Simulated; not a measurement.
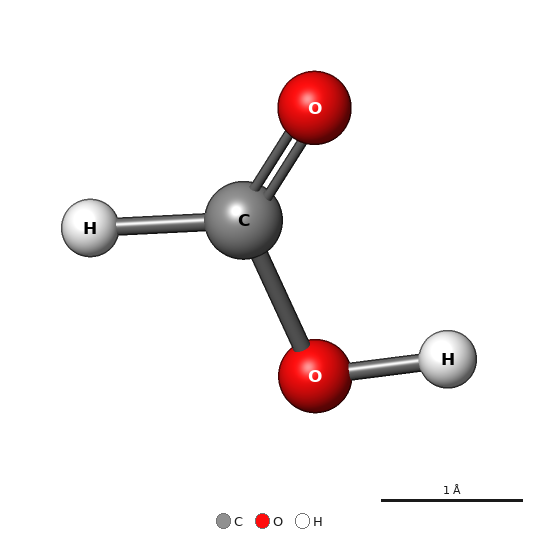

Charge 0, singlet. Geometry: a fixed input geometry, not necessarily a minimum. Basis: aug-cc-pVDZ. Computed at fixed atoms with the program. R, U and RO name restricted, unrestricted and restricted open-shell orbitals; core potentials come with def2 and Stuttgart sets past Kr, some runs use density fitting (about 1 meV), and each entry rests on the lowest determinant that the runs found.

```xyz
5
charge 0, multiplicity 1
C    -0.0126   -0.3799   -0.0539
O    -0.0030   -0.3736    1.0519
O    -0.0154    0.6585   -0.9479
H    -0.0200   -1.2939   -0.6847
H    -0.0399    1.4150   -0.3451
```

Give total energies (hartree) and correlation energies for R-MP2 (3 frozen); RHF.

```
          method  energy (Eh)  correlation (mEh)
             RHF    -188.7814                  –
R-MP2 (3 frozen)    -189.3021             -520.7
```
